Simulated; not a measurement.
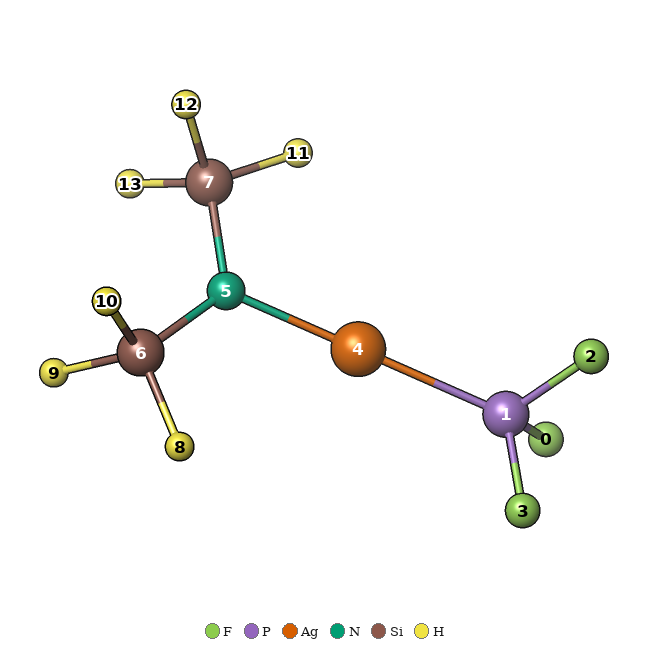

Starting geometry of the run. Atoms are numbered from 0, in the order of the input.

The calculation was set up as follows.

```yaml
crystal:
  periodic: [false, false, false]
  atoms:
    - {symbol: F, position_ang: [-4.032371, 0.985612, 1.020466]}
    - {symbol: P, position_ang: [-2.620228, 1.528482, 1.341777]}
    - {symbol: F, position_ang: [-2.715860, 1.591175, 2.884107]}
    - {symbol: F, position_ang: [-2.828905, 3.022505, 1.003172]}
    - {symbol: Ag, position_ang: [-0.836279, 0.486420, 0.422855]}
    - {symbol: N, position_ang: [0.757830, -0.449689, -0.402899]}
    - {symbol: Si, position_ang: [1.758742, 0.461154, -1.445705]}
    - {symbol: Si, position_ang: [1.018443, -2.083585, 0.023135]}
    - {symbol: H, position_ang: [1.182837, 1.825759, -1.643097]}
    - {symbol: H, position_ang: [1.900863, -0.160785, -2.797305]}
    - {symbol: H, position_ang: [3.144736, 0.645842, -0.916794]}
    - {symbol: H, position_ang: [-0.097255, -2.568026, 0.891358]}
    - {symbol: H, position_ang: [2.286869, -2.297728, 0.784651]}
    - {symbol: H, position_ang: [1.080576, -2.987136, -1.165732]}
basis:
  gaussian: {orbitals: def2-SVP}
hamiltonian: {xc: {name: PBE}, dispersion: d3bjatm}
md: {timestep: 0.5 fs, n_steps: 20, ensemble: nve, temperature: 1500, initial_velocities: maxwell_boltzmann, seed: 986}
```

Command:

```sh
dft run in.yaml --threads 4 --pin off --events-out ev --progress --plain --max-ram 66560MiB --backend cuda --devices 0, --max-vram 37GiB
```

Output (its end):

```
mean field -38745.84503368 eV, -1423.8835421106 hartree, gradient 9.2e-6 eV, S^2 0.000000; 1 other end points of the search recorded, 0 dependent functions left out
the calculation of the forces begins
reference -38745.84509484 eV, -1423.8835443581 hartree; 51, 51 occupied and 120, 120 virtual orbitals, 1845 factors
md step    20: t =    10.00 fs  T =   610.7 K  F+E_penalty+E_count = -38746.25804850 eV  E_kin = 0.947305 eV  conserved = -38745.31074359 eV  (34 SCF iters)
Total energy: -38746.25810966 eV, -1423.8987223729 hartree
Atom 0 at    -4.029731     1.085561     1.074183 Å, force    -2.775356    -1.410594    -1.060136 eV/Å
Atom 1 at    -2.573045     1.474439     1.304664 Å, force     0.786309     2.615889     2.873111 eV/Å
Atom 2 at    -2.802913     1.569116     2.973829 Å, force     0.964741    -0.039066    -1.953408 eV/Å
Atom 3 at    -2.788684     3.051600     0.918156 Å, force     0.680257    -0.955977     0.287625 eV/Å
Atom 4 at    -0.823078     0.448477     0.413311 Å, force    -1.583924     1.085117     0.877438 eV/Å
Atom 5 at     0.633524    -0.437055    -0.409143 Å, force     2.374818     1.132326    -0.856417 eV/Å
Atom 6 at     1.789947     0.486133    -1.423314 Å, force    -3.015523     0.950486    -1.729303 eV/Å
Atom 7 at     1.001449    -1.997232     0.050562 Å, force    -1.076022    -3.704029     0.880296 eV/Å
Atom 8 at     1.036485     1.858506    -1.439127 Å, force     0.787297    -0.350452     0.093326 eV/Å
Atom 9 at     1.335448     0.019963    -2.890300 Å, force     1.056438     0.146772     0.965706 eV/Å
Atom 10 at     3.263335     0.790739    -1.271845 Å, force    -0.096184    -0.538416     0.343023 eV/Å
Atom 11 at    -0.079096    -2.869101     1.100549 Å, force     1.317766     1.444234    -1.126173 eV/Å
Atom 12 at     2.378100    -2.072005     0.626110 Å, force     0.242947    -0.226253     0.172041 eV/Å
Atom 13 at     0.866113    -2.843080    -1.213008 Å, force     0.336437    -0.150036     0.232872 eV/Å
Dipole moment:    -0.257993     0.300593     0.190653 e Å
```

Self-consistency was reached.

Cost: the run behind this (14 atoms in its input) took 70 s (wall time) on one NVIDIA H100 GPU, with 4 threads of AMD EPYC 7R13. The host and GPU were shared, so the time is rough. The program was a development build.
